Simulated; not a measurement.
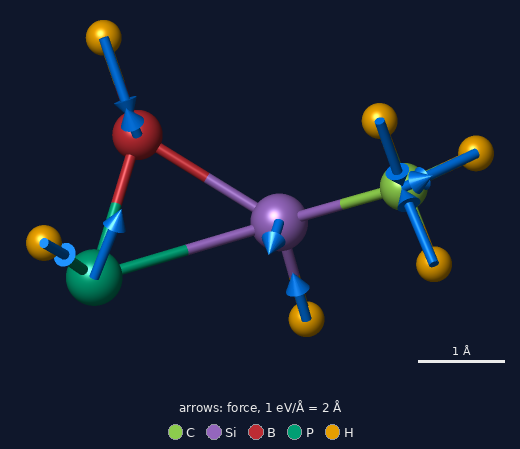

Starting geometry of CH$_{6}$BPSi with the computed forces as blue arrows. Style: ball-and-stick. Shown at a tilt.

The start comes from PBE-D4/def2-SVP.

The calculation used RKS PBE0-D4/def2-TZVP.

The input:
```yaml
crystal:
  periodic: [false, false, false]
  atoms:
    - {symbol: C, position_ang: [-1.347032, 0.615095, -0.768196]}
    - {symbol: Si, position_ang: [-0.328668, -0.665928, 0.172094]}
    - {symbol: B, position_ang: [1.050848, -0.209089, 1.468119]}
    - {symbol: P, position_ang: [1.982599, -1.020819, 0.073191]}
    - {symbol: H, position_ang: [-1.362474, 0.387376, -1.853515]}
    - {symbol: H, position_ang: [-2.394462, 0.605091, -0.399779]}
    - {symbol: H, position_ang: [-0.935165, 1.632527, -0.620644]}
    - {symbol: H, position_ang: [-0.789763, -2.066081, -0.112310]}
    - {symbol: H, position_ang: [1.302694, 0.633182, 2.298395]}
    - {symbol: H, position_ang: [2.904621, 0.037545, -0.254355]}
basis:
  gaussian: {orbitals: def2-TZVP}
hamiltonian: {xc: pbe0, dispersion: d4}
relax: {f_tol: 0.005, max_steps: 150}
```

Run as
```bash
dft run in.yaml --threads 2 --pin off --events-out ev --progress --plain --max-ram 4352MiB
```

**What follows when this structure is relaxed?**

It isn't relaxed: the largest force vector, on H5, is 0.55 eV/Å. The final displacements follow the starting forces only in part (cosine between the two patterns 0.47). After 7 accepted moves (9 points after the start) the energy has fallen by 4.30 kJ/mol. Largest force component: 0.54 eV/Å at the start, 0.0038 eV/Å at the end. The line search rejected the trial steps at points 3, 5 of the run, counted from 0. H10 moves most after the best rigid fit: 0.074 Å. Largest moves by element: H 0.074 Å, P 0.051 Å, Si 0.036 Å, C 0.030 Å, B 0.025 Å. Among the contacts that change: Si2–P4 2.340 → 2.280 Å, B3–H9 1.209 → 1.187 Å, P4–H10 1.441 → 1.420 Å, C1–Si2 1.887 → 1.867 Å. Among the angles between lasting bonds that change: B3–P4–H10 99.8° → 102.6°, P4–Si2–H8 98.9° → 101.6°. The run took 49 s on 2 threads of Arm Neoverse V1 (shared host).
